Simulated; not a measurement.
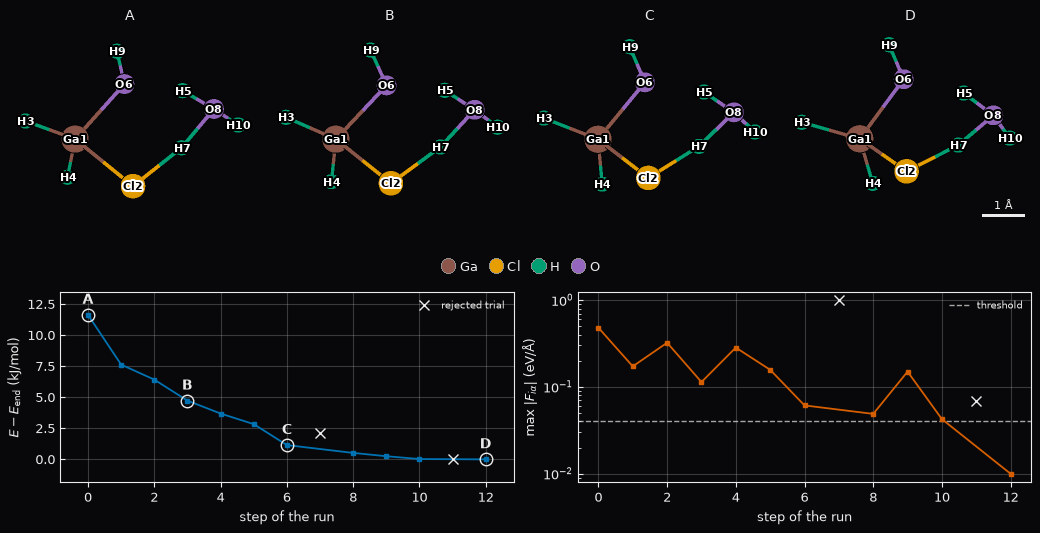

Frames of a constrained relaxation of GaH₆O₂Cl, marked on the history of the run. Style: ball-and-stick. Shown at a tilt.

The reaction that was planned forms Ga1–O6, H5–O8, Cl2–H7 and breaks Ga1–Cl2, H5–O6, H7–O8 (atoms numbered from 1 in input order).

Computed with an electronic-structure code, RKS PBE0-D4/def2-SVP.

The input:
```yaml
crystal:
  periodic: [false, false, false]
  atoms:
    - {symbol: Ga, position_ang: [-1.221300, -0.274800, -0.916400]}
    - {symbol: Cl, position_ang: [0.947100, -0.131800, -1.669700]}
    - {symbol: H, position_ang: [-1.744800, -1.664500, -1.336300]}
    - {symbol: H, position_ang: [-1.903800, 1.016600, -1.423600]}
    - {symbol: H, position_ang: [0.774600, 0.046900, 1.150500]}
    - {symbol: O, position_ang: [-0.760000, -0.157000, 0.852500]}
    - {symbol: H, position_ang: [1.590300, 0.035500, -0.309100]}
    - {symbol: O, position_ang: [1.761400, 0.228400, 0.966600]}
    - {symbol: H, position_ang: [-1.352800, -0.272400, 1.590900]}
    - {symbol: H, position_ang: [1.909400, 1.173200, 1.094600]}
basis:
  gaussian: {orbitals: def2-SVP}
hamiltonian: {xc: pbe0, dispersion: d4}
relax: {f_tol: 0.04, max_steps: 150, escape_saddle: false, constraints: [{distance: [0, 5]}, {distance: [4, 7]}, {distance: [1, 6]}, {distance: [0, 1]}, {distance: [4, 5]}, {distance: [6, 7]}]}
```

Run as
```bash
dft run in.yaml --threads 8 --pin off --events-out ev --progress --plain --max-ram 19148MiB
```

Q: Describe the path.

A: The largest move after the best rigid fit is that of H9, 0.80 Å. By element the largest moves are H 0.80 Å, Cl 0.55 Å, O 0.31 Å, Ga 0.12 Å. Some distances before and after: Ga1–H3 1.543 → 1.569 Å, Ga1–H4 1.546 → 1.570 Å, O6–H9 0.954 → 0.962 Å. Among the angles between lasting bonds that change: Ga1–O6–H9 125.7° → 114.9°, Ga1–Cl2–H7 96.5° → 89.0°, H3–Ga1–H4 120.9° → 127.1°. Among other motions, groups turn about Ga1–O6 by about 70°, Ga1–Cl2 by about 25°. After 10 accepted moves (12 points after the start) the energy has fallen by 11.6 kJ/mol. The largest force component left free by the constraints goes from 0.48 to 0.01 eV/Å. The line search rejected the trial steps at points 7, 11 of the run, counted from 0. From step 0 to 3: H9 moves most (0.30 Å), energy −6.91 kJ/mol. From step 3 to 6: H9 moves most (0.34 Å), energy −3.58 kJ/mol. From step 6 to 12: H4 moves most (0.26 Å), energy −1.15 kJ/mol.

| step | E − E(0), kJ/mol | largest force component, eV/Å | note |
| --- | --- | --- | --- |
| 0 | 0.00 | 0.4807 |  |
| 1 | -4.01 | 0.1723 |  |
| 2 | -5.22 | 0.3228 |  |
| 3 | -6.91 | 0.1137 |  |
| 4 | -7.95 | 0.2837 |  |
| 5 | -8.80 | 0.1573 |  |
| 6 | -10.49 | 0.0611 |  |
| 7 | -9.54 | 0.9919 | rejected |
| 8 | -11.12 | 0.0488 |  |
| 9 | -11.38 | 0.1500 |  |
| 10 | -11.61 | 0.0424 |  |
| 11 | -11.57 | 0.0683 | rejected |
| 12 | -11.64 | 0.0100 |  |

Timing: the PBE0-D4/def2-SVP run behind this (10 atoms in its input) took 8.5 s of wall time on 8 threads of Intel Xeon 6975P-C. The host was shared, so the time is rough. The program was a development build.
